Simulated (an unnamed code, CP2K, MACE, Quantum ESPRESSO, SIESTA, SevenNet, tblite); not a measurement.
# Bulk modulus of rock-salt ZrC, displaced supercell (64 atoms) across programs

Aim: pressure against volume for rock-salt ZrC, displaced supercell (64 atoms), with plane waves as the reference.

Results are calculated, not measured.

### Step 1. Set-up

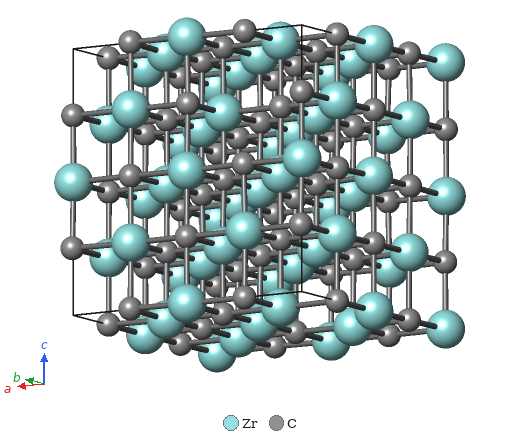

The cell (zirconium light teal, carbon grey). Some periodic images of atoms are drawn too.

The cell holds 64 atoms (32 Zr and 32 C), with edges of 9.40, 9.40 and 9.40 Å. Recipe: rock-salt ZrC (a = 4.698 Å), 2 x 2 x 2 conventional cells; every coordinate displaced by a Gaussian of 0.02 Å.

Bonds by pair of elements; cutoffs follow the first minimum of g(r), held within bounds set by covalent radii, and pairs that aren't listed don't count as bonded:

```
pair A-B  cutoff (Å)  bonds  mean length (Å)  spread (Å)  shortest (Å)  B about A  A about B
    C-Zr        2.94    192             2.35       0.029          2.26          6          6
```

### Step 2. The reference input

Quantum ESPRESSO 7.5: Kohn-Sham DFT, PBE, SSSP efficiency 1.3.0 pseudopotentials, plane waves. Its input, pw.in, for the unchanged cell:

```
&control
  calculation = 'scf'
  pseudo_dir = './pseudo'
  outdir = './tmp'
  disk_io = 'none'
  tprnfor = .true.
  tstress = .true.
/
&system
  ibrav = 0
  nat = 64
  ntyp = 2
  ecutwfc = 45
  ecutrho = 360
  nosym = .true.
  occupations = 'smearing'
  smearing = 'fd'
  degauss = 0.003675
/
&electrons
  conv_thr = 3.2e-07
  electron_maxstep = 100
  mixing_beta = 0.2
  mixing_mode = 'local-TF'
  diagonalization = 'david'
/
ATOMIC_SPECIES
Zr 91.224 Zr.upf
C 12.011 C.upf
CELL_PARAMETERS angstrom
9.39600 0.00000 0.00000
0.00000 9.39600 0.00000
0.00000 0.00000 9.39600
ATOMIC_POSITIONS crystal
Zr 0.99844 0.00493 0.99967
C 0.24771 0.00325 0.99952
Zr 0.00234 0.25110 0.25261
C 0.24815 0.24707 0.24860
[... 58 atom lines left out ...]
Zr 0.74658 0.74985 0.50304
C 0.49774 0.75060 0.50073
K_POINTS gamma
```

```console
$ OMP_NUM_THREADS=1 mpirun -np 2 pw.x -in pw.in > output.txt
```

Wall time 3.1 min (2 MPI ranks of Arm Neoverse V1, shared host); peak memory 1.8 GiB; 6.1 min of CPU time.

It converged with an r.m.s. force component of 0.28 eV/Å and a pressure of -0.62 GPa.

### Step 3. Levels of theory

Every level solves the same cells as single points. CPU time is summed over a level's finished runs, on a host shared with the other runs, so it is rough; the force column is the median over cells of the r.m.s. difference of force components from the reference.

```
                level                      basis or training data  k-points  runs finished  CPU time  peak memory (GiB)  force difference (meV/Å)
              QE, PBE     plane waves, SSSP efficiency, 45/360 Ry         Γ         3 of 3    18 min                1.9                 reference
CP2K double zeta, PBE        DZVP-UZH, GTH-PBE potentials, 600 Ry         Γ         3 of 3         -                  -                        20
      SIESTA DZP, PBE    DZP orbitals, shift 0.01 Ry, mesh 300 Ry         Γ         3 of 3         -                  -                        46
      tblite GFN1-xTB  tight binding with its own dispersion term         Γ         3 of 3         -                  -                       155
    MACE MPA-0 medium          trained on PBE(+U) plane-wave data         -         3 of 3         -                  -                       149
           SevenNet 0          trained on PBE(+U) plane-wave data         -         3 of 3         -                  -                       153
```

The reference's own r.m.s. force component runs from 257 to 312 meV/Å over these cells.

### Step 4. Pressure against volume

The cell is scaled evenly with fractional positions held. The unchanged volume is 12.961 Å³ an atom. Pressures in GPa:

```
                level   -3 %      0   +3 %
              QE, PBE   6.43  -0.62  -6.62
CP2K double zeta, PBE   8.98   1.59  -4.74
      SIESTA DZP, PBE   7.15  -0.15  -6.40
      tblite GFN1-xTB  26.52  20.33  15.18
    MACE MPA-0 medium  15.92   6.19  -2.25
           SevenNet 0  12.88   4.32  -2.85
```

Energy less that of the unchanged cell at the same level, in meV an atom:

```
                level   -3 %    +3 %
              QE, PBE   6.91    8.87
CP2K double zeta, PBE  12.60    4.02
      SIESTA DZP, PBE   8.27    8.15
      tblite GFN1-xTB  56.61  -42.86
    MACE MPA-0 medium  26.65   -4.46
           SevenNet 0  20.59   -1.52
```

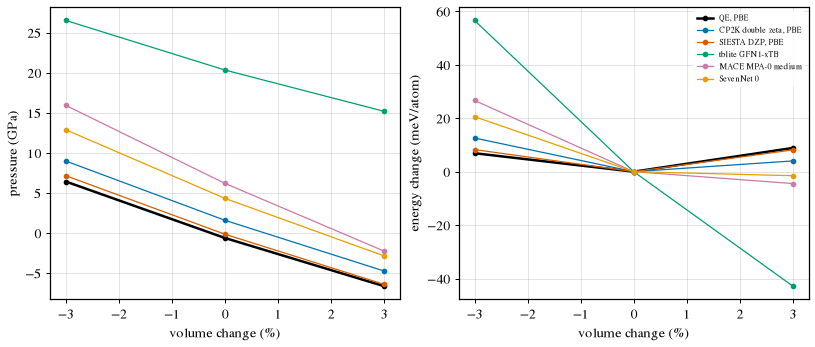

Pressure and energy against volume, by level.

### Step 5. Moduli

From the three volumes nearest the unchanged one: B from the slope of pressure against ln V and from the curvature of the energy, the pressure that the slope of the energy implies, and the volume change at which the printed pressure crosses zero (a dash if it doesn't within the range).

```
                level  B from pressures (GPa)  B from energies (GPa)  printed pressure (GPa)  pressure from energies (GPa)  zero pressure at (%)
              QE, PBE                   217.5                  216.7                   -0.62                         -0.40                  -0.3
CP2K double zeta, PBE                   228.7                  228.3                    1.59                          1.77                  +0.7
      SIESTA DZP, PBE                   225.8                  225.5                   -0.15                          0.02                  -0.1
      tblite GFN1-xTB                   188.9                  188.9                   20.33                         20.49                     -
    MACE MPA-0 medium                   302.9                  304.8                    6.19                          6.41                  +2.2
           SevenNet 0                   262.3                  261.9                    4.32                          4.55                  +1.8
```

As a check by hand on the reference: from -3 to +3 % the pressure falls by 13.05 GPa while ln V grows by 0.0600, a ratio of 217.4 GPa.

### Step 6. Outcome

The plane-wave reference (PBE) gives a bulk modulus of 217.5 GPa from its pressures, at a volume where its pressure is -0.62 GPa; that pressure crosses zero at -0.3 %. Other programs at PBE: CP2K double zeta, PBE 228.7 GPa (+5 %) and SIESTA DZP, PBE 225.8 GPa (+4 %); their pressures lie +0.47 to +2.21 GPa from the reference's. Learned potentials: MACE MPA-0 medium 302.9 GPa (+39 %) and SevenNet 0 262.3 GPa (+21 %); their pressures lie +4.94 to +6.81 GPa from the reference's.

Tight binding: tblite GFN1-xTB 188.9 GPa (-13 %); its pressure lies +20.95 GPa from the reference's. The moduli are read at one volume but at unlike pressures, and a cell under tension is as a rule softer than one under compression. Moduli from the energies run from 189 to 305 GPa, within 10 % of those from pressures.

**Limits.** Atoms are held in fractional coordinates, so these moduli are upper bounds to relaxed ones. Three points at finite strain give rough moduli, at the given volume rather than at zero pressure. Pressures at a fixed plane-wave cutoff or in a small atom-centred basis hold some basis error. The reference samples only Γ, in a cell whose shortest periodic width is 9 Å. The reference isn't exact: its cutoffs and mesh weren't converged further here. SIESTA's automatically made basis is far from complete, and its potentials were converted by us (checked for H, C, O, Si, Ge and Ca alone). The learned potentials mimic data converged in k, so the sampling error of the reference's coarse mesh counts against them here, while programs on the same mesh share it. Where levels are smeared, the DFT runs use Fermi–Dirac occupations at 580 K (0.05 eV), and energies are free energies.

[Logs are printed without paths, hosts, clocks, repeated set-up lines and the standing remarks that a program may print on its own settings, such as how far it seeks lower states.]

[Hosts, paths, dates, database ids (printed as entryN), source tags and the programs' standing remarks are cut or masked in the printed files.]
